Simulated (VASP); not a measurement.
## Adsorption sites of NO on Au(111)

Where does NO sit on Au(111), and how strongly does it bind?

Main program and level: VASP 6.6.1; RPBE; plane waves and PAW (Au), in the first sound run; inputs show where later runs differ.

## (1) Starting point

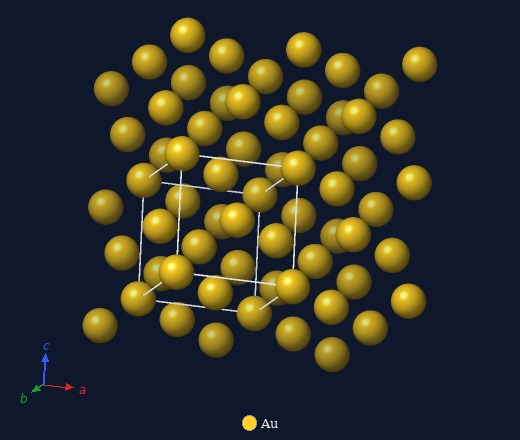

The cell as given, from a free direction (gold yellow). 2×2×2 cells are drawn. This picture shows the conventional cell, with its axes. Some periodic images of atoms are drawn too.

Structure file:

```
Au
1.0
     0.00000    2.04000    2.04000
     2.04000    0.00000    2.04000
     2.04000    2.04000    0.00000
Au
1
Direct
  0.00000 0.00000 0.00000
```

## (2) The bulk reference, job relaxation, k-mesh 16×16×16

The bulk crystal is relaxed first, so that the slabs are cut at this functional's lattice.

File INCAR:

```
SYSTEM = Au
PREC = Accurate
ENCUT = 570
EDIFF = 1E-06
NELM = 120
ISMEAR = 1
SIGMA = 0.15
LREAL = .FALSE.
ALGO = Normal
GGA = RP
NBANDS = 11
LASPH = .TRUE.
LORBIT = 11
LWAVE = .FALSE.
LCHARG = .FALSE.
KPAR = 4
IBRION = 2
NSW = 30
ISIF = 3
EDIFFG = -0.01
POTIM = 0.4
```

File POSCAR:

```
Au
1.0
    0.0000000000      2.0400000000      2.0400000000
    2.0400000000      0.0000000000      2.0400000000
    2.0400000000      2.0400000000      0.0000000000
Au
1
Direct
    0.0000000000      0.0000000000      0.0000000000
```

File KPOINTS:

```
Automatic mesh
0
Gamma
16 16 16
0 0 0
```

Potentials, in the order of the species: Au (PBE family, release 64).

On the command line:

```sh
> mpirun -np 4 vasp_std
```

The log of the run:

```text
[banner, memory and clock lines left out]
running    4 mpi-ranks, on    1 nodes
 distrk:  each k-point on    1 cores,    4 groups
 distr:  one band on    1 cores,    1 groups

 POSCAR found type information on POSCAR Au
 POSCAR found :  1 types and       1 ions
|                                                                             |
|               ----> ADVICE to this user running VASP <----                  |
|                                                                             |
|     You enforced a specific xc type in the INCAR file but a different       |
|     [... a line on the potential file left out ...]
|     I HOPE YOU KNOW WHAT YOU ARE DOING!                                     |
|                                                                             |

 LDA part: xc-table for (Slater+PW92), standard interpolation
 POSCAR, INCAR and KPOINTS ok, starting setup
 FFT: planning ... GRIDC
 FFT: planning ... GRID_SOFT
 FFT: planning ... GRID
 WAVECAR not read
 entering main loop
       N       E                     dE             d eps       ncg     rms          rms(c)
DAV:   1     0.525968897864E+02    0.52597E+02   -0.59817E+03  3294   0.959E+02
DAV:   2    -0.215202464380E+01   -0.54749E+02   -0.51646E+02  3571   0.202E+02
DAV:   3    -0.279790048949E+01   -0.64588E+00   -0.64546E+00  3656   0.220E+01
DAV:   4    -0.279997304271E+01   -0.20726E-02   -0.20725E-02  3610   0.142E+00
DAV:   5    -0.279998836692E+01   -0.15324E-04   -0.15324E-04  3667   0.120E-01    0.945E+00
DAV:   6    -0.259884952692E+01    0.20114E+00   -0.54873E-01  3403   0.645E+00    0.605E+00
DAV:   7    -0.258164488349E+01    0.17205E-01   -0.71202E-02  3607   0.234E+00    0.267E+00
DAV:   8    -0.257996058334E+01    0.16843E-02   -0.23940E-03  3427   0.421E-01    0.233E-01
DAV:   9    -0.257994857075E+01    0.12013E-04   -0.12411E-05  3654   0.340E-02    0.166E-02
DAV:  10    -0.257995732411E+01   -0.87534E-05   -0.52500E-06  3487   0.257E-02    0.163E-03
DAV:  11    -0.257995726154E+01    0.62565E-07   -0.71118E-08  1892   0.222E-03
   1 F= -.25799573E+01 E0= -.25799671E+01  d E =-.257996E+01
 curvature:   0.00 expect dE= 0.000E+00 dE for cont linesearch  0.000E+00
 trial: gam= 0.00000 g(F)=  0.997E-64 g(S)=  0.227E+00 ort = 0.000E+00 (trialstep = 0.100E+01)
 search vector abs. value=  0.227E+00
 bond charge predicted
       N       E                     dE             d eps       ncg     rms          rms(c)
DAV:   1    -0.565221753082E+01   -0.30723E+01   -0.58181E+01  3313   0.748E+01    0.144E+01
DAV:   2    -0.277163498459E+01    0.28806E+01   -0.76714E+00  3277   0.238E+01    0.641E+00
DAV:   3    -0.260550971435E+01    0.16613E+00   -0.63582E-01  3475   0.654E+00    0.520E+00
DAV:   4    -0.260145351454E+01    0.40562E-02   -0.14209E-02  3334   0.953E-01    0.135E+00
DAV:   5    -0.260106095061E+01    0.39256E-03   -0.53356E-03  3592   0.442E-01    0.243E-02
DAV:   6    -0.260112524116E+01   -0.64291E-04   -0.67743E-05  3510   0.753E-02    0.110E-02
DAV:   7    -0.260113221020E+01   -0.69690E-05   -0.48380E-06  3472   0.201E-02    0.660E-03
DAV:   8    -0.260113231875E+01   -0.10855E-06   -0.65069E-08  1799   0.203E-03
   2 F= -.26011323E+01 E0= -.26012671E+01  d E =-.211751E-01
 trial-energy change:   -0.021175  1 .order   -0.042520   -0.227340    0.142299
 step:   0.5287(harm=  0.6150)  dis= 0.00000  next Energy=    -2.636900 (dE=-0.569E-01)
 bond charge predicted
       N       E                     dE             d eps       ncg     rms          rms(c)
DAV:   1    -0.335854148223E+01   -0.75741E+00   -0.12878E+01  3322   0.341E+01    0.507E+00
DAV:   2    -0.265728772724E+01    0.70125E+00   -0.22744E+00  3298   0.122E+01    0.138E+00
DAV:   3    -0.263458997000E+01    0.22698E-01   -0.10465E-01  3559   0.252E+00    0.113E+00
DAV:   4    -0.263552827750E+01   -0.93831E-03   -0.63385E-03  3319   0.594E-01    0.217E-01
DAV:   5    -0.263541892611E+01    0.10935E-03   -0.12073E-04  3460   0.913E-02    0.341E-02
DAV:   6    -0.263543183925E+01   -0.12913E-04   -0.39568E-06  3481   0.193E-02    0.195E-03
DAV:   7    -0.263543208533E+01   -0.24608E-06   -0.18052E-07  1943   0.436E-03
   3 F= -.26354321E+01 E0= -.26355536E+01  d E =-.554748E-01
 curvature:  -0.29 expect dE=-0.292E-05 dE for cont linesearch -0.292E-05
 trial: gam= 0.00000 g(F)=  0.207E-63 g(S)=  0.100E-04 ort =-0.151E-02 (trialstep = 0.906E+00)
 search vector abs. value=  0.100E-04
 reached required accuracy - stopping structural energy minimisation
```

Wall time 7 s (4 MPI ranks of Intel Xeon 6975P-C (Granite Rapids), shared host); peak memory 0.62 GiB.

The logs omit lines about the potential files and the build; timing stands in the text.

From OUTCAR (step 2):

```text
ion  position               nearest neighbor table
   1  0.000  0.000  0.000-

  LATTYP: Found a face centered cubic cell.
 ALAT       =     4.0800000000

 Subroutine GETGRP returns: Found 48 space group operations
 (whereof 48 operations were pure point group operations)

The static configuration has the point symmetry O_h .

 Found    145 irreducible k-points:

   k-points           NKPTS =    145   k-points in BZ     NKDIM =    145   number of bands    NBANDS=     11

   dimension x,y,z NGX =    24 NGY =   24 NGZ =   24
   dimension x,y,z NGXF=    48 NGYF=   48 NGZF=   48

   ENCUT  =  570.0 eV  41.89 Ry    6.47 a.u.   5.62  5.62  5.62*2*pi/ulx,y,z

   NELECT =      11.0000    total number of electrons

 k-points in reciprocal lattice and weights: Automatic mesh
   0.00000000  0.00000000  0.00000000       0.000
   0.06250000  0.00000000  0.00000000       0.002
   0.12500000  0.00000000  0.00000000       0.002
   0.18750000  0.00000000  0.00000000       0.002
   0.25000000  0.00000000  0.00000000       0.002
   0.31250000  0.00000000  0.00000000       0.002
   0.37500000  0.00000000  0.00000000       0.002
   0.43750000  0.00000000  0.00000000       0.002
   0.50000000  0.00000000  0.00000000       0.001
[...]
-0.31250000  0.50000000  0.18750000       0.003
  -0.25000000  0.50000000  0.25000000       0.001

 average (electrostatic) potential at core
       1 -65.1123

 E-fermi :   8.2249

 k-point     1 :       0.0000    0.0000    0.0000
  band No.  band energies     occupation
    ...
      2       4.0053      2.00000
      3       4.0053      2.00000
      4       4.0053      2.00000
      5       5.3093      2.00000
      6       5.3093      2.00000
      7      22.8823      0.00000
      8      26.4466      0.00000
      9      26.4466      0.00000
     10      26.4466      0.00000
     11      31.0742      0.00000

 k-point     2 :       0.0625    0.0000    0.0000
  band No.  band energies     occupation
    ...
      2       3.9680      2.00000
      3       4.0465      2.00000
      4       4.0465      2.00000
      5       5.2917      2.00000
      6       5.2917      2.00000
      7      23.0104      0.00000
      8      25.5621      0.00000
      9      26.5762      0.00000
     10      26.5762      0.00000
     11      31.6828      0.00000

 k-point     3 :       0.1250    0.0000    0.0000
  band No.  band energies     occupation
    ...
      2       3.8792      2.00000
      3       4.1492      2.00000
      4       4.1492      2.00000
      5       5.2621      2.00000
      6       5.2621      2.00000
      7      23.0792      0.00000
      8      24.0018      0.00000
      9      26.9238      0.00000
     10      26.9238      0.00000
     11      30.7777      0.00000

  Total       -0.0092927     -0.0092927     -0.0092927      0.0000000      0.0000000      0.0000000
  in kB       -0.8057541     -0.8057541     -0.8057541      0.0000000      0.0000000      0.0000000
  external PRESSURE =      -0.8057541 kB  Pullay stress =       0.0000000 kB

  energy-cutoff  :      570.00
  volume of cell :       18.48
      direct lattice vectors                 reciprocal lattice vectors
    -0.000000000  2.098327832  2.098327832    -0.238284977  0.238284977  0.238284977
     2.098327832  0.000000000  2.098327832     0.238284977 -0.238284977  0.238284977
     2.098327832  2.098327832 -0.000000000     0.238284977  0.238284977 -0.238284977

 POSITION                                       TOTAL-FORCE (eV/Angst)
 -----------------------------------------------------------------------------------
      0.00000      0.00000      0.00000        -0.000000      0.000000      0.000000
 -----------------------------------------------------------------------------------
    total drift:                                0.000000      0.000000     -0.000000

  FREE ENERGIE OF THE ION-ELECTRON SYSTEM (eV)
  ---------------------------------------------------
  free  energy   TOTEN  =        -2.6354320853 eV

  energy  without entropy=       -2.6357967226  energy(sigma->0) =       -2.63555363

 reached required accuracy - stopping structural energy minimisation

 total charge
# of ion       s       p       d       tot
------------------------------------------
    1        0.514   0.295   8.767   9.576

[... 3 further parts left out ...]
```

This run has no spin polarisation. Its electron count is odd, so without a moment it is a metal by construction. The PAW data sets were made with PBE, which is usual practice but a small mismatch for other functionals. After so large a change of volume the plane waves of the start cell no longer fit, so the final stress carries a basis-set error. The run keeps the 48 symmetry operations of its start, so it cannot find a distortion of lower symmetry.

Relaxation path:

```
step  energy less that of the first step (eV)  largest force (eV/Å)  pressure (GPa)  volume (Å³)
   1                                   0.0000                0.0000           13.22        16.98
   2                                  -0.0212                0.0000           -7.07        19.89
   3                                  -0.0555                0.0000           -0.08        18.48
```

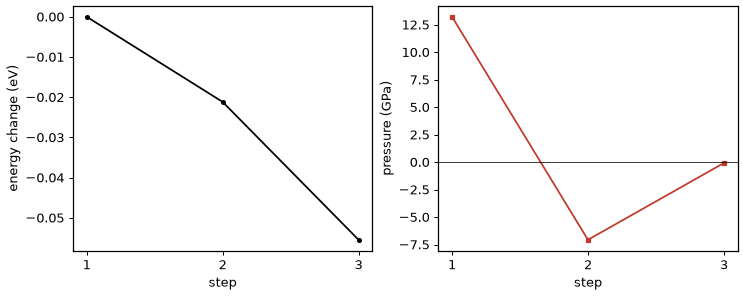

Energy and pressure along the relaxation.

```
conventional cell, symmetrised  before  after  change
                         a (Å)   4.080  4.197  +2.9 %
                         b (Å)   4.080  4.197  +2.9 %
                         c (Å)   4.080  4.197  +2.9 %
              volume (Å³/atom)   16.98  18.48  +8.8 %
```

Final coordinates:

```xyz
1
Lattice="0.0000 2.0983 2.0983 2.0983 0.0000 2.0983 2.0983 2.0983 0.0000" Properties=species:S:1:pos:R:3 pbc="T T T"
Au    0.0000    0.0000    0.0000
```

This step gave:

```
electronic cycles       : 26
electrons               : 11
free energy (TOTEN)     : -2.635 eV
energy at zero smearing : -2.636 eV
Fermi energy            : 8.225 eV
metallic                : yes
```

The run ended after 3 ionic steps, 0.055 eV below its first step, once forces and stress met EDIFFG = -0.01.

Energy at zero smearing: -2.63555 eV.

## (3) The bulk reference, job self-consistent run, k-mesh 19×19×19

File INCAR:

```
SYSTEM = Au
PREC = Normal
ENCUT = 440
EDIFF = 1E-06
NELM = 120
ISMEAR = 1
SIGMA = 0.15
LREAL = .FALSE.
ALGO = Fast
GGA = RP
NBANDS = 11
LASPH = .TRUE.
LORBIT = 11
LWAVE = .FALSE.
LCHARG = .FALSE.
KPAR = 4
```

File POSCAR:

```
Au
1.0
    0.0000000000      2.0983278318      2.0983278318
    2.0983278318      0.0000000000      2.0983278318
    2.0983278318      2.0983278318      0.0000000000
Au
1
Direct
    0.0000000000      0.0000000000      0.0000000000
```

File KPOINTS:

```
Automatic mesh
0
Gamma
19 19 19
0 0 0
```

On the command line:

```sh
> mpirun -np 4 vasp_std
```

The log of the run:

```text
[banner, memory and clock lines left out]
running    4 mpi-ranks, on    1 nodes
[...]
[... a notice as in an earlier step ...]

 LDA part: xc-table for (Slater+PW92), standard interpolation
 POSCAR, INCAR and KPOINTS ok, starting setup
[...]
entering main loop
       N       E                     dE             d eps       ncg     rms          rms(c)
DAV:   1     0.385281144641E+02    0.38528E+02   -0.50600E+03  5432   0.758E+02
DAV:   2    -0.240678777155E+01   -0.40935E+02   -0.38391E+02  5497   0.169E+02
DAV:   3    -0.284471976634E+01   -0.43793E+00   -0.43725E+00  5563   0.168E+01
DAV:   4    -0.284626197146E+01   -0.15422E-02   -0.15422E-02  5398   0.116E+00
[...]
RMM:  10    -0.263429888935E+01   -0.81758E-05   -0.52769E-05  5248   0.578E-02    0.315E-02
RMM:  11    -0.263430026298E+01   -0.13736E-05   -0.11787E-05  4781   0.238E-02    0.925E-03
RMM:  12    -0.263430047417E+01   -0.21118E-06   -0.80798E-07  4052   0.644E-03
   1 F= -.26343005E+01 E0= -.26340596E+01  d E =-.722631E-03
```

Wall time 2.4 s (4 MPI ranks); peak memory 0.52 GiB; 7.6 s of CPU time.

Parts of OUTCAR (step 3):

```text
  Total        0.0196423      0.0196423      0.0196423      0.0000000     -0.0000000      0.0000000
  in kB        1.7031484      1.7031484      1.7031484      0.0000000     -0.0000000      0.0000000
  external PRESSURE =       1.7031484 kB  Pullay stress =       0.0000000 kB

 POSITION                                       TOTAL-FORCE (eV/Angst)
 -----------------------------------------------------------------------------------
      0.00000      0.00000      0.00000        -0.000000      0.000000     -0.000000
 -----------------------------------------------------------------------------------
    total drift:                                0.000000     -0.000000     -0.000000

  FREE ENERGIE OF THE ION-ELECTRON SYSTEM (eV)
  ---------------------------------------------------
  free  energy   TOTEN  =        -2.6343004742 eV

  energy  without entropy=       -2.6335778429  energy(sigma->0) =       -2.63405960

[... 3 further parts left out ...]
[key lines of the parts left out:]
E-fermi :   8.3701
```

Numbers from this step:

- electronic cycles: 12
- free energy (TOTEN): -2.634 eV
- energy at zero smearing: -2.634 eV
- Fermi energy: 8.370 eV

Energy at zero smearing: -2.63406 eV.

The run ends at a pressure of 0.17 GPa.

(Part 1 of 7 ends here.)

[Lines on the potential files, build, host, timing and source positions are cut from VASP's logs without a mark.]

[Logs are printed without paths, hosts, clocks, repeated set-up lines and the standing remarks that a program may print on its own settings, such as how far it seeks lower states.]

[Hosts, paths, dates, database ids (printed as entryN), source tags and the programs' standing remarks are cut or masked in the printed files.]

[Runs that stopped without an error message from VASP are left out.]

[In band tables of VASP the shares of atoms and orbitals are scaled to a sum of 1 inside the atoms' spheres.]
